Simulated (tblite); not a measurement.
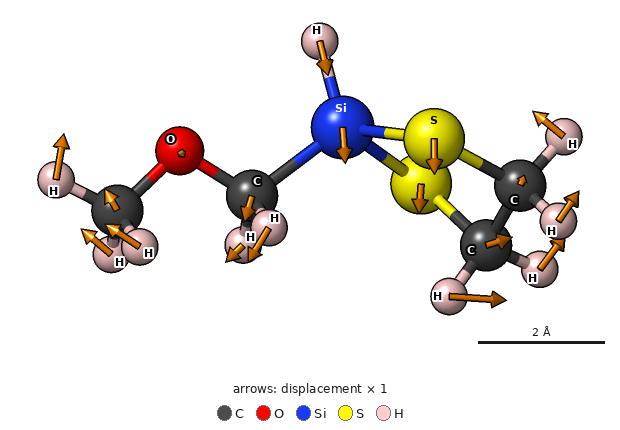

A relaxation of C₄H₁₀OS₂Si. The starting structure is drawn; orange arrows show the displacements, at their true length. The two geometries are superimposed by the best rigid fit.

A ball-and-stick model, seen face on.

Computed with GFN2-xTB geometry optimisation, gas phase (tblite 0.8.0). 

Which element moves most?

Hydrogen: up to 0.95 Å, against 0.61 Å for silicon.

What happened in the run?

The largest move after the best rigid fit is that of an H atom, 0.95 Å. By element the largest moves are H 0.95 Å, Si 0.61 Å, S 0.61 Å, C 0.47 Å, O 0.15 Å. Near-neighbour distances that change, for instance: C–Si 1.859 → 1.897 Å, C–H 1.127 → 1.089 Å, C–O 1.376 → 1.411 Å, C–C 1.486 → 1.510 Å. Bond angles that change, for instance: O–C–Si 112.6° → 103.2°, C–O–C 105.9° → 113.1°, Si–C–H 106.3° → 113.1°. Among other motions, torsion angles change about S–Si by about 30°, S–Si by about 25°. The energy falls by 43.2 kJ/mol in 78 geometry steps. The run took 1.3 s on 1 thread of Arm Neoverse N1, on a shared host.
